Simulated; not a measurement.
# Si on Ag(111): change of the work function, part 2 of 4

How does Si on the fcc site change the work function of Ag(111) as the layer fills?

Plane-wave DFT, PBE, built-in PAW.

So far, work function, upper face (eV): step 2 (the clean slab) 4.47.

## (3) Adsorbate added, k-mesh 4×4×1, coverage 0.111 ML

System of this step: Si/Ag(111). The cell holds 37 atoms: 36 Ag and 1 Si. Its edges and angles: a = 8.676 Å, b = 8.676 Å, c = 27.202 Å, α = 90.0°, β = 90.0°, γ = 60.0°. Vacuum lies along c.

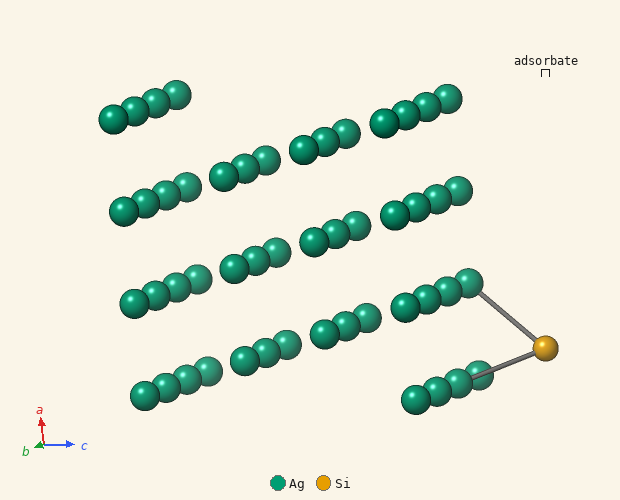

The cell of this step (silver teal, silicon orange). Bonds to atoms that aren't drawn are left out. Some periodic images of atoms are drawn too.

The clean slab as it ended is repeated in the plane and the adsorbate is set on one face; the cell's size fixes the coverage, and the k-mesh shrinks with it to keep the sampling density about even. Adsorbate and upper layers relax, since the dipole depends on the height.

File input.yaml:

```yaml
crystal:
  lattice:
    - [8.6762002052, 1.0e-10, 0.0]
    - [4.3381001025, 7.5138097861, 0.0]
    - [0.0, 0.0, 27.2020003268]
  atoms:
    - { symbol: Ag, position: [0.0, 0.0, 0.3308580212] }
    - { symbol: Ag, position: [0.1111111111, 0.1111111111, 0.4176664387] }
    - { symbol: Ag, position: [0.2222222222, 0.2222222222, 0.5054791142] }
    - { symbol: Ag, position: [0.0, 0.0, 0.5941195892] }
    - { symbol: Ag, position: [0.0, 0.3333333333, 0.3308580212] }
    - { symbol: Ag, position: [0.1111111111, 0.4444444444, 0.4176664387] }
    - { symbol: Ag, position: [0.2222222222, 0.5555555556, 0.5054791142] }
    - { symbol: Ag, position: [0.0, 0.3333333333, 0.5941195892] }
    - { symbol: Ag, position: [0.0, 0.6666666667, 0.3308580212] }
    - { symbol: Ag, position: [0.1111111111, 0.7777777778, 0.4176664387] }
    - { symbol: Ag, position: [0.2222222222, 0.8888888889, 0.5054791142] }
    - { symbol: Ag, position: [0.0, 0.6666666667, 0.5941195892] }
    - { symbol: Ag, position: [0.3333333333, 0.0, 0.3308580212] }
    - { symbol: Ag, position: [0.4444444444, 0.1111111111, 0.4176664387] }
    - { symbol: Ag, position: [0.5555555556, 0.2222222222, 0.5054791142] }
    - { symbol: Ag, position: [0.3333333333, 0.0, 0.5941195892] }
    - { symbol: Ag, position: [0.3333333333, 0.3333333333, 0.3308580212] }
    - { symbol: Ag, position: [0.4444444444, 0.4444444444, 0.4176664387] }
    - { symbol: Ag, position: [0.5555555556, 0.5555555556, 0.5054791142] }
    - { symbol: Ag, position: [0.3333333333, 0.3333333333, 0.5941195892] }
    - { symbol: Ag, position: [0.3333333333, 0.6666666667, 0.3308580212] }
    - { symbol: Ag, position: [0.4444444444, 0.7777777778, 0.4176664387] }
    - { symbol: Ag, position: [0.5555555556, 0.8888888889, 0.5054791142] }
    - { symbol: Ag, position: [0.3333333333, 0.6666666667, 0.5941195892] }
    - { symbol: Ag, position: [0.6666666667, 0.0, 0.3308580212] }
    - { symbol: Ag, position: [0.7777777778, 0.1111111111, 0.4176664387] }
    - { symbol: Ag, position: [0.8888888889, 0.2222222222, 0.5054791142] }
    - { symbol: Ag, position: [0.6666666667, 0.0, 0.5941195892] }
    - { symbol: Ag, position: [0.6666666667, 0.3333333333, 0.3308580212] }
    - { symbol: Ag, position: [0.7777777778, 0.4444444444, 0.4176664387] }
    - { symbol: Ag, position: [0.8888888889, 0.5555555556, 0.5054791142] }
    - { symbol: Ag, position: [0.6666666667, 0.3333333333, 0.5941195892] }
    - { symbol: Ag, position: [0.6666666667, 0.6666666667, 0.3308580212] }
    - { symbol: Ag, position: [0.7777777778, 0.7777777778, 0.4176664387] }
    - { symbol: Ag, position: [0.8888888889, 0.8888888889, 0.5054791142] }
    - { symbol: Ag, position: [0.6666666667, 0.6666666667, 0.5941195892] }
    - { symbol: Si, position: [0.1111111111, 0.1111111111, 0.6691419788] }
kpoints:
  mp_grid: { grid: [4, 4, 1] }
hamiltonian:
  xc: pbe
scf:
  occupations: { method: fermi_dirac, width: 0.1 }
  convergence: { dr2_threshold: 1.0e-08 }
efield:
  axis: 3
  dipole_correction: true
  ramp_position: 0.97
  ramp_width: 0.06
relax:
  f_tol: 0.02
  max_steps: 60
  constraints:
    - { sites: [0, 1, 4, 5, 8, 9, 12, 13, 16, 17, 20, 21, 24, 25, 28, 29, 32, 33] }
output:
  write_potential: true
  write_density: true
  volumetric_format: npy
```

Run with:

```sh
$ dft run input.yaml --threads 4 --pin off --max-ram 16384MiB --backend cpu --events-out ev --progress --plain --runs-dir out
```

Numbers of over 12 decimals in the logs are rounded to 6 here.

Output:

```text
[...]
Crystal: 37 atoms, lattice volume = 1773.334 Å³
Basis set: ecut = 420 eV, 34729 PW (Γ), exchange–correlation on 120×120×384 points (8 copies of the dense FFT grid, shifted against one another)
Bands: 413, of which v1, the nominal top of the filled ones, is band 344 counted from 1 (343 counted from 0)
Symmetry: 6 space group operations
[...]
k-points: 4 of 16 (time reversal used)
[...]
SCF iter   1: F=—  HF=-273888.097452 eV  |F-HF|=—  |Δ(HF+E_count)|=         —  Δρ=1.28e-3  dr2=1.35e-1  ethr=1.77e-3  p=-0.018 e·Å  D=-1.79e-3 V/Å  ΔV_dip=0.05 eV  dr2_dipole=3.50e-2  V_vac-E_F(+/−)=4.45/4.40 eV  ⟨swp⟩=6.2  Hψ=6365  notcnv=0  defer=181
[...]
SCF iter  10: F=-273888.136758 eV  HF=-273888.136758 eV  |F-HF|=1.09e-8  |Δ(HF+E_count)|=   4.35e-8  Δρ=4.06e-7  dr2=3.53e-9  ethr=1.45e-12  p=-0.057 e·Å  D=-5.78e-3 V/Å  ΔV_dip=0.16 eV  dr2_dipole=1.00e-16  V_vac-E_F(+/−)=4.61/4.45 eV  ⟨swp⟩=8.0  Hψ=9615  notcnv=0
SCF 1 converged in 10 iterations: F = -273888.136758 eV  dr2 = 3.53e-9
[...]
relax step   1: F+E_penalty+E_count = -273888.13675776 eV  Δ(F+E_penalty+E_count) = +0.000e0 eV  max|allowed force component| = 1.160e0 eV/Å  Δτ_max = 0.0000 Å  (10 SCF iters, accepted)
[...]
SCF iter  10: F=-273888.305535 eV  HF=-273888.305535 eV  |F-HF|=8.27e-9  |Δ(HF+E_count)|=   2.16e-8  Δρ=2.21e-7  dr2=1.69e-9  ethr=1.45e-12  p=-0.063 e·Å  D=-6.42e-3 V/Å  ΔV_dip=0.17 eV  dr2_dipole=4.77e-11  V_vac-E_F(+/−)=4.63/4.46 eV  ⟨swp⟩=8.0  Hψ=9530  notcnv=0
SCF 2 converged in 10 iterations: F = -273888.305535 eV  dr2 = 1.69e-9
relax step   2: F+E_penalty+E_count = -273888.30553536 eV  Δ(F+E_penalty+E_count) = -1.688e-1 eV  max|allowed force component| = 3.309e-1 eV/Å  Δτ_max = 0.1944 Å  (10 SCF iters, accepted)
SCF iter   1: F=—  HF=-273888.316974 eV  |F-HF|=—  |Δ(HF+E_count)|=         —  Δρ=7.42e-4  dr2=1.28e-2  ethr=4.29e-5  p=-0.063 e·Å  D=-6.42e-3 V/Å  ΔV_dip=0.17 eV  dr2_dipole=7.20e-5  V_vac-E_F(+/−)=4.63/4.46 eV  ⟨swp⟩=6.0  Hψ=4384  notcnv=0  defer=175
[...]
SCF iter   9: F=-273888.315685 eV  HF=-273888.315685 eV  |F-HF|=1.08e-8  |Δ(HF+E_count)|=   7.97e-9  Δρ=2.50e-7  dr2=2.89e-9  ethr=1.45e-12  p=-0.060 e·Å  D=-6.11e-3 V/Å  ΔV_dip=0.17 eV  dr2_dipole=3.31e-10  V_vac-E_F(+/−)=4.62/4.46 eV  ⟨swp⟩=8.0  Hψ=9606  notcnv=0
SCF 3 converged in 9 iterations: F = -273888.315685 eV  dr2 = 2.89e-9
relax step   3: F+E_penalty+E_count = -273888.31568518 eV  Δ(F+E_penalty+E_count) = -1.015e-2 eV  max|allowed force component| = 7.309e-2 eV/Å  Δτ_max = 0.0867 Å  (9 SCF iters, accepted)
SCF iter   1: F=—  HF=-273888.316269 eV  |F-HF|=—  |Δ(HF+E_count)|=         —  Δρ=1.95e-4  dr2=6.40e-4  ethr=1.06e-6  p=-0.060 e·Å  D=-6.11e-3 V/Å  ΔV_dip=0.17 eV  dr2_dipole=5.38e-6  V_vac-E_F(+/−)=4.63/4.46 eV  ⟨swp⟩=5.0  Hψ=5463  notcnv=0  defer=185
[...]
SCF iter   7: F=-273888.316967 eV  HF=-273888.316967 eV  |F-HF|=1.80e-9  |Δ(HF+E_count)|=   2.62e-8  Δρ=6.60e-7  dr2=9.27e-9  ethr=1.45e-12  p=-0.061 e·Å  D=-6.19e-3 V/Å  ΔV_dip=0.17 eV  dr2_dipole=2.55e-10  V_vac-E_F(+/−)=4.63/4.46 eV  ⟨swp⟩=7.2  Hψ=11095  notcnv=0
SCF 4 converged in 7 iterations: F = -273888.316967 eV  dr2 = 9.27e-9
[...]
relax step   4: F+E_penalty+E_count = -273888.31696738 eV  Δ(F+E_penalty+E_count) = -1.282e-3 eV  max|allowed force component| = 3.237e-3 eV/Å  Δτ_max = 0.0112 Å  (7 SCF iters, accepted)
NSCF: frozen V_eff on 4 k-points
[...]
WARN: The output density's exchange-correlation potential varies sharply where the density is thin. Do not read a vacuum level from v_tot or v_xc, or from such a field of the output density. On a cell that repeats whose density bears no net charge and no dipole along the vacuum's axis use v_es (v_loc + v_h of the components); under efield.dipole_correction with no amplitude use v_es + v_field, which holds any externa [...]
SCF converged after 7 iterations
Free energy (F): -273888.316967 eV
[...]
Internal energy: -273887.877489 eV  (E = F + TS)
E sigma→0 (E₀):  -273888.097228 eV
Entropy (-TS):   -0.439479 eV (-11.878 meV/atom)
Fermi energy:    3.195051 eV
Dipole field:    D = -0.006201 V/Å  (p = -0.060768 e·Å, saw-weighted, corrected)
Work function:   Φ+ = 4.6274 eV   Φ− = 4.4587 eV
[...]
--- Forces (eV/Å), atoms counted from 1 ---
  atom   1  Ag     0.01889498     0.01090902    -0.15400710
  atom   2  Ag    -0.00000000    -0.00000000     0.10990731
  atom   3  Ag    -0.00234424    -0.00135345     0.00004597
  atom   4  Ag     0.00140810     0.00081297    -0.00156988
  atom   5  Ag     0.00000000    -0.02181804    -0.15400710
  atom   6  Ag     0.02875746     0.00330534     0.16108290
  atom   7  Ag    -0.00038099     0.00021996    -0.00048307
  atom   8  Ag     0.00000000    -0.00162594    -0.00156988
  atom   9  Ag    -0.02762655     0.01595020    -0.14038888
  atom  10  Ag     0.01151622    -0.02655736     0.16108290
  atom  11  Ag    -0.00000000     0.00270690     0.00004597
  atom  12  Ag     0.00046711    -0.00026969     0.00090418
  atom  13  Ag    -0.01889498     0.01090902    -0.15400710
  atom  14  Ag     0.01724124     0.02325202     0.16108290
  atom  15  Ag     0.00000000    -0.00043992    -0.00048307
  atom  16  Ag    -0.00140810     0.00081297    -0.00156988
  atom  17  Ag     0.01709595     0.00987035    -0.13427538
  atom  18  Ag     0.00000000    -0.00000000     0.15628320
  atom  19  Ag     0.00038099     0.00021996    -0.00048307
  atom  20  Ag    -0.00101977    -0.00058877     0.00085360
  atom  21  Ag     0.00000000    -0.01974070    -0.13427538
  atom  22  Ag    -0.01151622    -0.02655736     0.16108290
  atom  23  Ag    -0.00280340     0.00161855     0.00055431
  atom  24  Ag    -0.00000000     0.00117753     0.00085360
  atom  25  Ag     0.00000000    -0.03190040    -0.14038888
  atom  26  Ag    -0.01724124     0.02325202     0.16108290
  atom  27  Ag     0.00234424    -0.00135345     0.00004597
  atom  28  Ag    -0.00000000     0.00053937     0.00090418
  atom  29  Ag    -0.01709595     0.00987035    -0.13427538
  atom  30  Ag    -0.02875746     0.00330534     0.16108290
  atom  31  Ag     0.00000000    -0.00323709     0.00055431
  atom  32  Ag     0.00101977    -0.00058877     0.00085360
  atom  33  Ag     0.02762655     0.01595020    -0.14038888
  atom  34  Ag     0.00000000    -0.00000000     0.05206182
  atom  35  Ag     0.00280340     0.00161855     0.00055431
  atom  36  Ag    -0.00046711    -0.00026969     0.00090418
  atom  37  Si    -0.00000000    -0.00000000     0.00032846
  max |Σ_I F_I| component: 2.05e-5 eV/Å
--- Band table (eV) ---
  k-point 0: bands = [... 340 lower, 2.2860, 2.2860, 2.3293, 2.6523, 2.7351, 2.7351, 2.7635, 3.5158, ... 65 higher]
  k-point 1: bands = [... 340 lower, 2.1812, 2.3054, 2.5049, 2.5939, 3.1475, 3.2950, 3.6158, 3.8712, ... 65 higher]
  k-point 2: bands = [... 340 lower, 2.9085, 2.9297, 3.1612, 3.2539, 3.3369, 3.4406, 3.4892, 3.6124, ... 65 higher]
  k-point 3: bands = [... 340 lower, 2.9133, 3.0687, 3.0771, 3.2486, 3.3445, 3.5627, 3.6355, 3.6526, ... 65 higher]
--- Relaxed structure (4 steps of the walk, 4 accepted, 0 SCFs on fresh bases) ---
  F+E_penalty+E_count = -273888.31696738 eV   max|allowed force component| = 3.237e-3 eV/Å
  atoms:
[...]
- { symbol: Ag, position: [0.111111, 0.111111, 0.4176664387] }
    - { symbol: Ag, position: [0.222014, 0.222014, 0.505641] }
    - { symbol: Ag, position: [-0.0043249, -0.0043249, 0.594567] }
    - { symbol: Ag, position: [1.1111112030448567e-11, 0.333333, 0.3308580212] }
    - { symbol: Ag, position: [0.111111, 0.444444, 0.4176664387] }
    - { symbol: Ag, position: [0.222673, 0.555330, 0.506031] }
    - { symbol: Ag, position: [-0.0043249, 0.341983, 0.594567] }
    - { symbol: Ag, position: [-2.2222224060897133e-11, 0.666667, 0.3308580212] }
    - { symbol: Ag, position: [0.111111, 0.777778, 0.4176664387] }
    - { symbol: Ag, position: [0.222014, 0.889306, 0.505641] }
    - { symbol: Ag, position: [-0.000485987, 0.666910, 0.593530] }
    - { symbol: Ag, position: [0.333333, 1.1111113280699722e-11, 0.3308580212] }
    - { symbol: Ag, position: [0.444444, 0.111111, 0.4176664387] }
    - { symbol: Ag, position: [0.555330, 0.222673, 0.506031] }
    - { symbol: Ag, position: [0.341983, -0.0043249, 0.594567] }
    - { symbol: Ag, position: [0.333333, 0.333333, 0.3308580212] }
    - { symbol: Ag, position: [0.444444, 0.444444, 0.4176664387] }
    - { symbol: Ag, position: [0.555330, 0.555330, 0.506031] }
    - { symbol: Ag, position: [0.333112, 0.333112, 0.595241] }
    - { symbol: Ag, position: [0.333333, 0.666667, 0.3308580212] }
    - { symbol: Ag, position: [0.444444, 0.777778, 0.4176664387] }
    - { symbol: Ag, position: [0.555636, 0.888849, 0.505011] }
    - { symbol: Ag, position: [0.333112, 0.667109, 0.595241] }
    - { symbol: Ag, position: [0.666667, -2.2222204306928902e-11, 0.3308580212] }
    - { symbol: Ag, position: [0.777778, 0.111111, 0.4176664387] }
    - { symbol: Ag, position: [0.889306, 0.222014, 0.505641] }
    - { symbol: Ag, position: [0.666910, -0.000485987, 0.593530] }
    - { symbol: Ag, position: [0.666667, 0.333333, 0.3308580212] }
    - { symbol: Ag, position: [0.777778, 0.444444, 0.4176664387] }
    - { symbol: Ag, position: [0.888849, 0.555636, 0.505011] }
    - { symbol: Ag, position: [0.667109, 0.333112, 0.595241] }
    - { symbol: Ag, position: [0.666667, 0.666667, 0.3308580212] }
    - { symbol: Ag, position: [0.777778, 0.777778, 0.4176664387] }
    - { symbol: Ag, position: [0.888849, 0.888849, 0.505011] }
    - { symbol: Ag, position: [0.666910, 0.666910, 0.593530] }
    - { symbol: Si, position: [0.111111, 0.111111, 0.659150] }
```

Run time: 7 min. Hardware: 4 threads of Intel Xeon Platinum 8259CL at 2.50GHz (Skylake/Cascade Lake), shared host; peak memory 12 GiB.

Relaxation path:

| step | energy less that of the first step (eV) | largest force component (eV/Å) |
| --- | --- | --- |
| 1 | 0.0000 | 1.1598 |
| 2 | -0.1688 | 0.3309 |
| 3 | -0.1789 | 0.0731 |
| 4 | -0.1802 | 0.0032 |

Forces are held to the 6 operations that the run works with; a distortion that breaks them can't arise in this run.

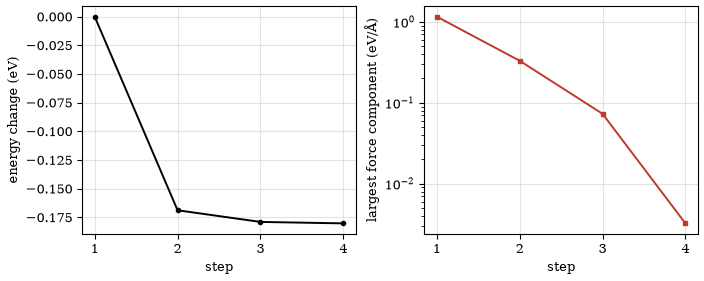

Energy and largest force along the relaxation.

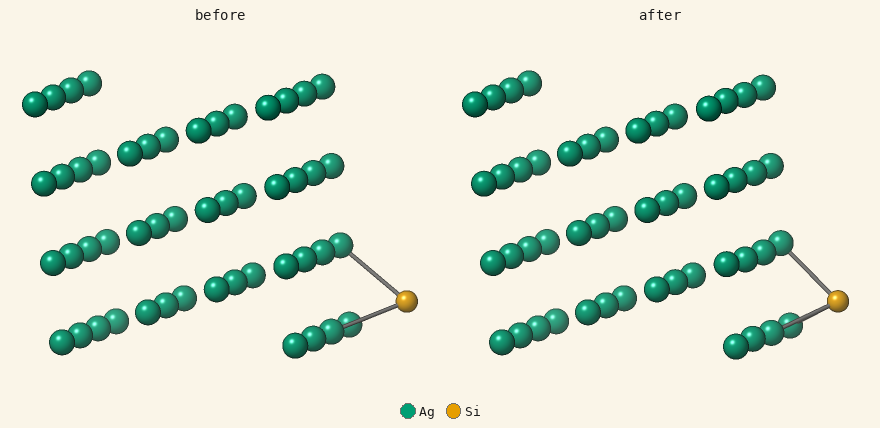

The structure before and after the relaxation, drawn at the same scale. Bonds to atoms that aren't drawn are left out.

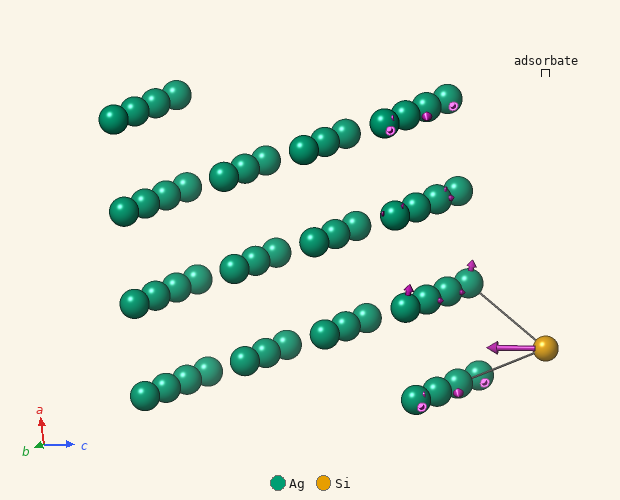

Displacements in the relaxation, exaggerated; the longest in the cell stands for 0.27 Å. Bonds to atoms that aren't drawn are left out. Some periodic images of atoms are drawn too.

The atoms that moved most (Å):

| atom | dx | dy | dz | length |
| --- | --- | --- | --- | --- |
| Si37 | 0.000 | 0.000 | -0.272 | 0.272 |
| Ag4 | -0.056 | -0.032 | 0.012 | 0.066 |
| Ag16 | 0.056 | -0.032 | 0.012 | 0.066 |
| Ag8 | 0.000 | 0.065 | 0.012 | 0.066 |
| Ag20 | -0.003 | -0.002 | 0.031 | 0.031 |
| Ag24 | 0.000 | 0.003 | 0.031 | 0.031 |
| Ag32 | 0.003 | -0.002 | 0.031 | 0.031 |
| Ag36 | 0.003 | 0.002 | -0.016 | 0.016 |

Final coordinates:

```
Ag Si
1.0
     8.67620    0.00000    0.00000
     4.33810    7.51381    0.00000
     0.00000    0.00000   27.20200
Ag Si
36 1
Cartesian
  0.0000 0.0000 9.0000
  1.4460 0.8349 11.3614
  2.8894 1.6682 13.7544
  -0.0563 -0.0325 16.1734
  1.4460 2.5046 9.0000
  2.8921 3.3395 11.3614
  4.3410 4.1726 13.7651
  1.4460 2.5696 16.1734
  2.8921 5.0092 9.0000
  4.3381 5.8441 11.3614
  5.7841 6.6821 13.7544
  2.8889 5.0110 16.1452
  2.8921 0.0000 9.0000
  4.3381 0.8349 11.3614
  5.7841 1.6731 13.7651
  2.9484 -0.0325 16.1734
  4.3381 2.5046 9.0000
  5.7841 3.3395 11.3614
  7.2272 4.1726 13.7651
  4.3352 2.5029 16.1917
  5.7841 5.0092 9.0000
  7.2302 5.8441 11.3614
  8.6767 6.6786 13.7373
  5.7841 5.0125 16.1917
  5.7841 0.0000 9.0000
  7.2302 0.8349 11.3614
  8.6789 1.6682 13.7544
  5.7841 -0.0037 16.1452
  7.2302 2.5046 9.0000
  8.6762 3.3395 11.3614
  10.1222 4.1749 13.7373
  7.2330 2.5029 16.1917
  8.6762 5.0092 9.0000
  10.1222 5.8441 11.3614
  11.5677 6.6786 13.7373
  8.6794 5.0110 16.1452
  1.4460 0.8349 17.9302
```

This step gave:

```yaml
energy_at_zero_smearing: -273888.0972 eV
work_function_upper_face: 4.627 eV
work_function_lower_face: 4.459 eV
dipole_along_the_normal: -0.06077 e·Å
step_between_the_vacuum_levels: 0.1687 eV
```

Running mean over 2.361 Å of the planar mean; the ramp of the sawtooth is left out. The electron's electrostatic potential energy less the Fermi level by z:

| z (Å) | electron's electrostatic potential energy less the Fermi level (eV) |
| --- | --- |
| 4 | 4.46 |
| 6 | 4.38 |
| 8 | -2.23 |
| 10 | -6.02 |
| 12 | -5.91 |
| 14 | -5.94 |
| 16 | -5.96 |
| 18 | 1.89 |
| 20 | 4.52 |
| 22 | 4.63 |
| 24 | 4.63 |

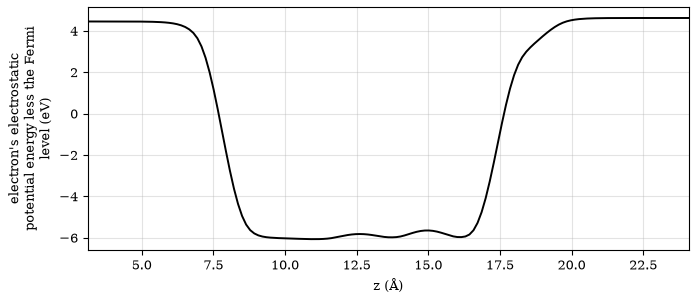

Electron's electrostatic potential energy less the Fermi level, plotted against z.

The relaxation took 4 steps and lowered the energy by 0.18 eV; the largest force on the free atoms ends at 0.0032 eV/Å.

The covered face has 4.63 eV, +0.16 eV against the clean one; the bare back face has moved by +0.01 eV, a measure of how thin the slab is.

(Part 2 of 4 ends here.)

[Logs are printed without paths, hosts, clocks, repeated set-up lines and the standing remarks that a program may print on its own settings, such as how far it seeks lower states.]

[Hosts, paths, dates, database ids (printed as entryN), source tags and the programs' standing remarks are cut or masked in the printed files.]

[Maps of the electrostatic potential energy from the program leave out the sawtooth potential of an applied field or a dipole correction, so their vacuum need not be flat; planar profiles and work functions include it.]
